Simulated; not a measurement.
```xyz
9

C     0.0952   -0.1886   -1.6383
C     0.3180   -0.0294    0.9264
C    -0.4297    0.0078    1.9073
B     0.9737   -0.2795   -0.4618
Li   -1.1173   -1.0610   -0.1691
H     0.4221   -0.4445   -2.6521
H    -0.8778    0.3444   -1.6342
H     2.1068   -0.7110   -0.4891
H    -0.9635    0.1212    2.8359
```

Geometry: r2SCAN-D4/def2-SVP.

These are results of an electronic-structure code, isolated molecule in a Gaussian basis; Kohn-Sham density functional theory, functional PBE0, not measurements.

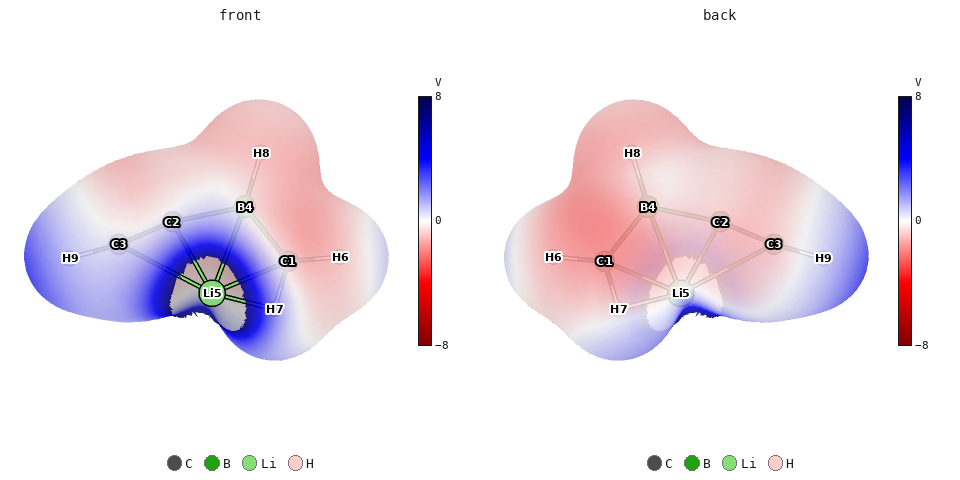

C3H4BLi. The electrostatic potential painted on the density surface at 0.004 e/bohr³, seen from the front and from behind; the colour scale runs from red (negative) to blue (positive).

### Describe the electrostatic potential map.

The most negative region (about −1.8 V, or −42 kcal/mol for a unit charge) lies over C1, the most positive (about +6.7 V, or +155 kcal/mol for a unit charge) over Li5.

### What dipole moment does the calculation give?

Its dipole moment is 5.55 D.

Timing: the run behind this (9 atoms in its input) needed 15 s (wall time) on 2 threads of AMD EPYC (Zen 3). Launch command: `dft run input.yaml --threads 2 --pin off --max-ram 4350MiB --events-out events.jsonl --progress --plain --runs-dir runs`. The host was shared, and the program was a development build.
